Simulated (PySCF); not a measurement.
## C2H5N3Si: one change and its effect

System: C2H5N3Si, SMILES [SiH3]n1cnnc1.
Method of run A: GIAO PBE0/pcSseg-2 NMR shielding, non-relativistic, gas phase (PySCF 2.14.0).

The geometry comes from this level: PBE0-D3(BJ)/def2-SVP. Text and figures count atoms from 1; the logs count them from 0 in places.

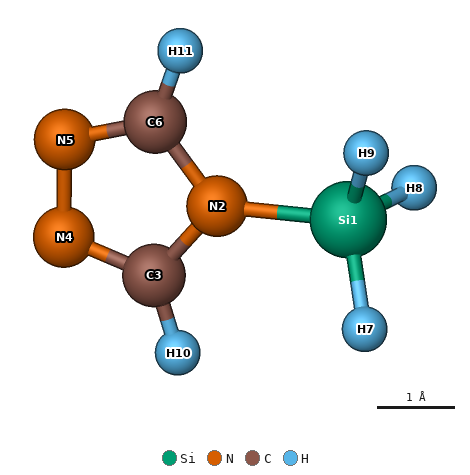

**Figure 1.** The structure as given in the input (ball-and-stick view, seen at a tilt; atoms are numbered from 1 in the order of the input). Bond lengths as drawn: C–H 1.09 Å, C–N 1.30 to 1.37 Å, H–Si 1.49 Å, N–N 1.36 Å and N–Si 1.78 Å.

**Input, run A**
```
{"job": {"kind": "nmr", "xc": "PBE0", "basis": "pcSseg-2", "pop": false}, "charge": 0, "multiplicity": 1}
Si    -1.612151     0.250037     0.167506
N      0.143818    -0.014354     0.008084
C      1.088726     0.810727    -0.553007
N      2.266445     0.256209    -0.541429
N      2.134010    -0.971703     0.032904
C      0.880599    -1.122584     0.350989
H     -1.810216     1.714772     0.327422
H     -2.316277    -0.244766    -1.046825
H     -2.050679    -0.504129     1.371367
H      0.861411     1.802535    -0.943215
H      0.452004    -2.000229     0.834516
```

The first line tells a small driver script what to run in PySCF; the rest is the geometry in Å.

Command:
```bash
OMP_NUM_THREADS=1 python <driver script> task.json out
```

Hardware: 1 CPU thread, shared host.

**Output (run A)**
```
coarse grid: 10088 points
cycle   1  E = -532.6083870238  dE =  9.312e-01  |g| = 3.872e-01  |ddm| = 2.498e+00
cycle   2  E = -532.5347614492  dE =  7.363e-02  |g| = 6.895e-01  |ddm| = 8.723e-01
cycle   3  E = -532.6452404854  dE = -1.105e-01  |g| = 1.123e-01  |ddm| = 5.809e-01
cycle   4  E = -532.6472443177  dE = -2.004e-03  |g| = 4.376e-02  |ddm| = 7.277e-02
cycle   5  E = -532.6475873878  dE = -3.431e-04  |g| = 1.309e-02  |ddm| = 2.841e-02
cycle   6  E = -532.6476205009  dE = -3.311e-05  |g| = 2.306e-03  |ddm| = 8.186e-03
cycle   7  E = -532.6476216381  dE = -1.137e-06  |g| = 5.916e-04  |ddm| = 1.999e-03
final grid: 94184 points
cycle   8  E = -532.6592609013  dE = -6.613e-05  |g| = 5.857e-03  |ddm| = 3.064e-02
cycle   9  E = -532.6592573567  dE =  3.545e-06  |g| = 7.088e-03  |ddm| = 9.774e-03
cycle  10  E = -532.6592687523  dE = -1.140e-05  |g| = 1.236e-03  |ddm| = 5.548e-03
cycle  11  E = -532.6592690114  dE = -2.591e-07  |g| = 6.127e-04  |ddm| = 1.061e-03
cycle  12  E = -532.6592690872  dE = -7.578e-08  |g| = 1.659e-04  |ddm| = 3.843e-04
cycle  13  E = -532.6592690923  dE = -5.147e-09  |g| = 4.247e-05  |ddm| = 1.044e-04
cycle  14  E = -532.6592690927  dE = -3.590e-10  |g| = 4.091e-06  |ddm| = 2.350e-05
converged SCF energy = -532.6592690927

GIAO shielding tensors (ppm)
atom      isotropic    diamagn.    paramagn.     s11        s22        s33       span
  0 Si     394.026     878.605    -484.579    371.120    373.686    437.273     66.153
  1 N       85.668     327.893    -242.225    -18.512     86.379    189.138    207.650
  2 C       32.803     255.682    -222.879    -65.735     56.836    107.309    173.044
  3 N     -118.418     319.116    -437.534   -372.735   -149.714    167.195    539.930
  4 N     -118.751     319.079    -437.829   -373.531   -149.692    166.971    540.502
  5 C       32.843     255.691    -222.849    -65.768     56.885    107.411    173.180
  6 H       26.043      29.262      -3.219     22.475     25.187     30.468      7.994
  7 H       26.188      28.981      -2.793     23.559     23.795     31.210      7.650
  8 H       26.043      29.255      -3.211     22.481     25.179     30.471      7.991
  9 H       23.220      31.127      -7.907     20.496     22.560     26.604      6.109
 10 H       23.214      31.109      -7.895     20.496     22.546     26.601      6.105
```

The input of run B differs as follows (lines with − go, lines with + come):
```diff
-"xc": "PBE0"
+"xc": "BP86"
```

What does this change do to the results?

The total energies belong to different methods, so their difference says nothing on which is more stable or more accurate. The HOMO goes from −7.53 to −6.00 eV. The LUMO goes from −0.52 to −1.39 eV. The dipole moment goes from 5.78 to 5.59 D. Of all shieldings, the largest change is that of Si1, by −14.8 ppm. The functional changes from PBE0 to BP86. Exact exchange removes part of the self-interaction error of semilocal functionals, which pushes filled and empty levels apart. The SCF takes 15 iterations against 14.

**Output (run B)**
```
coarse grid: 10088 points
cycle   1  E = -533.0351935443  dE =  7.873e-01  |g| = 4.244e-01  |ddm| = 2.511e+00
cycle   2  E = -532.8351228120  dE =  2.001e-01  |g| = 9.848e-01  |ddm| = 1.501e+00
cycle   3  E = -533.0702244856  dE = -2.351e-01  |g| = 2.347e-01  |ddm| = 1.171e+00
cycle   4  E = -533.0797745263  dE = -9.550e-03  |g| = 9.515e-02  |ddm| = 1.669e-01
cycle   5  E = -533.0815935887  dE = -1.819e-03  |g| = 2.343e-02  |ddm| = 6.412e-02
cycle   6  E = -533.0816839709  dE = -9.038e-05  |g| = 9.615e-03  |ddm| = 1.608e-02
cycle   7  E = -533.0817059352  dE = -2.196e-05  |g| = 7.136e-04  |ddm| = 6.701e-03
cycle   8  E = -533.0817060418  dE = -1.066e-07  |g| = 1.907e-04  |ddm| = 1.104e-03
final grid: 94184 points
cycle   9  E = -533.0998476061  dE = -8.337e-05  |g| = 4.900e-03  |ddm| = 4.034e-02
cycle  10  E = -533.0998335586  dE =  1.405e-05  |g| = 8.968e-03  |ddm| = 1.055e-02
cycle  11  E = -533.0998514992  dE = -1.794e-05  |g| = 2.523e-03  |ddm| = 7.778e-03
cycle  12  E = -533.0998526943  dE = -1.195e-06  |g| = 1.023e-03  |ddm| = 2.037e-03
cycle  13  E = -533.0998529279  dE = -2.336e-07  |g| = 2.857e-04  |ddm| = 6.495e-04
cycle  14  E = -533.0998529560  dE = -2.810e-08  |g| = 4.917e-05  |ddm| = 2.020e-04
cycle  15  E = -533.0998529564  dE = -3.901e-10  |g| = 1.532e-05  |ddm| = 3.271e-05
converged SCF energy = -533.0998529564

GIAO shielding tensors (ppm)
atom      isotropic    diamagn.    paramagn.     s11        s22        s33       span
  0 Si     379.224     879.335    -500.111    355.173    358.084    424.414     69.241
  1 N       81.049     326.555    -245.506    -25.735     84.835    184.046    209.781
  2 C       31.849     255.073    -223.224    -60.084     55.403    100.228    160.311
  3 N     -115.091     318.580    -433.671   -358.558   -144.242    157.526    516.084
  4 N     -115.412     318.543    -433.955   -359.295   -144.229    157.288    516.583
  5 C       31.889     255.082    -223.193    -60.116     55.447    100.335    160.451
  6 H       25.915      29.250      -3.335     22.358     25.141     30.247      7.889
  7 H       26.046      28.976      -2.929     23.464     23.682     30.993      7.529
  8 H       25.916      29.244      -3.328     22.365     25.132     30.250      7.885
  9 H       23.307      31.158      -7.851     20.802     22.507     26.612      5.811
 10 H       23.301      31.141      -7.839     20.802     22.493     26.609      5.807
```

**The two runs side by side**

| quantity | run A | run B |
| --- | --- | --- |
| outcome | converged | converged |
| total energy (hartree) | −532.659269 | −533.099853 |
| HOMO (eV) | −7.53 | −6.00 |
| LUMO (eV) | −0.52 | −1.39 |
| dipole moment (D) | 5.78 | 5.59 |
| shielding of Si1 (ppm) | 394.0 | 379.2 |
| shielding of N2 (ppm) | 85.7 | 81.0 |
| shielding of C3 (ppm) | 32.8 | 31.8 |
| shielding of N4 (ppm) | −118.4 | −115.1 |
| shielding of N5 (ppm) | −118.8 | −115.4 |
| shielding of C6 (ppm) | 32.8 | 31.9 |
| shielding of H8 (ppm) | 26.2 | 26.0 |
| SCF iterations | 14 | 15 |
| basis functions | 293 | 293 |
| wall time (shared host) | 45 s | 59 s |

Hardware for the timed runs behind this: one thread of Arm Neoverse V1. The machines were shared with other jobs.
